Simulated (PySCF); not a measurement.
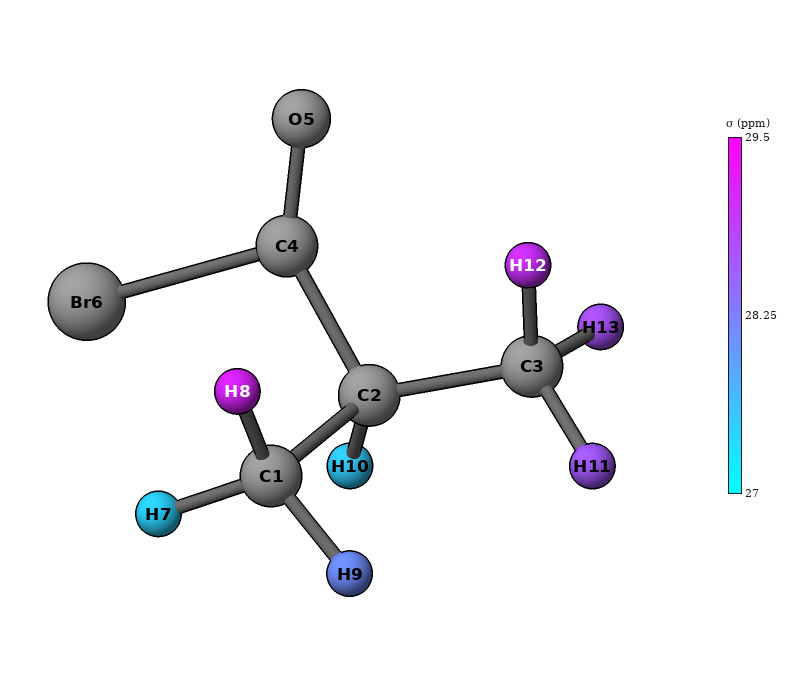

Atoms are coloured by their isotropic NMR shieldings (H only, the others grey). Geometry: a distorted geometry made from a computed GFN2-xTB structure, not a minimum. Method: GIAO PBE0/pcSseg-1 NMR shielding, non-relativistic, gas phase (PySCF 2.14.0).

**Which H atom is the most shielded (lowest chemical shift)?**

H8 (29.15 ppm).

**Which H atom is the least shielded (highest chemical shift)?**

H7 (27.43 ppm).

**How wide is the range of H shifts?**

1.72 ppm.

List the isotropic NMR shieldings of the H atoms.

| atom | σ (ppm) |
| --- | --- |
| H7 | 27.43 |
| H8 | 29.15 |
| H9 | 28.11 |
| H10 | 27.49 |
| H11 | 28.61 |
| H12 | 29.02 |
| H13 | 28.69 |

Time and hardware: the PBE0/pcSseg-1 NMR shielding run behind this (13 atoms in its input) took 51 s (wall time) on one thread (processor not recorded).
